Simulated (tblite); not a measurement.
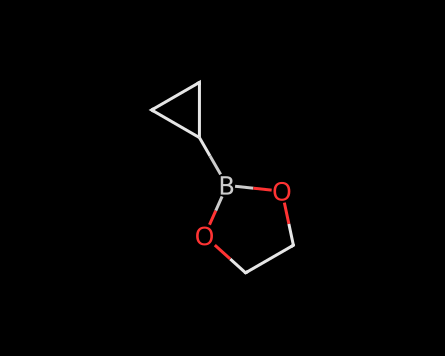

Structural formula above. Computed geometry: GFN2-xTB optimisation. A GFN2-xTB frequency run at this geometry shows a minimum.

Describe the 3D structure.

It has 17 atoms: 5 carbon, 9 hydrogen, 1 boron and 2 oxygen (C5H9BO2). Its SMILES string is `C1COB(C2CC2)O1`. Independent rings (smallest set): 1 of 3 members, 1 of 5 members. This geometry has Cs symmetry. Coordination, clear cases only: 2 C tetrahedral; 2 O bent; 1 B trigonal planar.

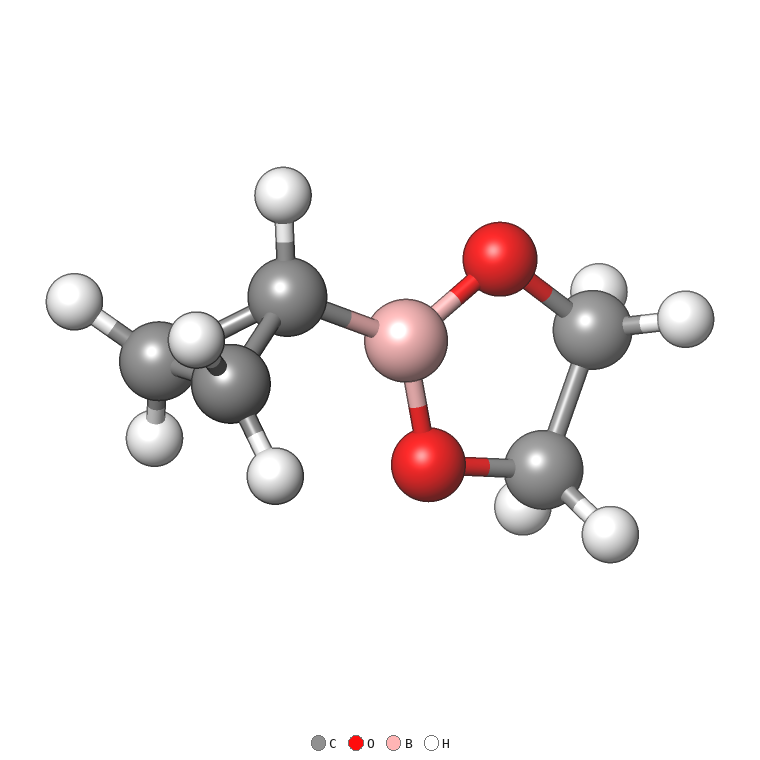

Time and hardware: the GFN2-xTB harmonic vibrations run behind this (17 atoms in its input) needed 1.3 s on one thread of Intel Xeon at 2.5 GHz, with a peak memory of 0.18 GiB. The host was shared, so the time is rough.
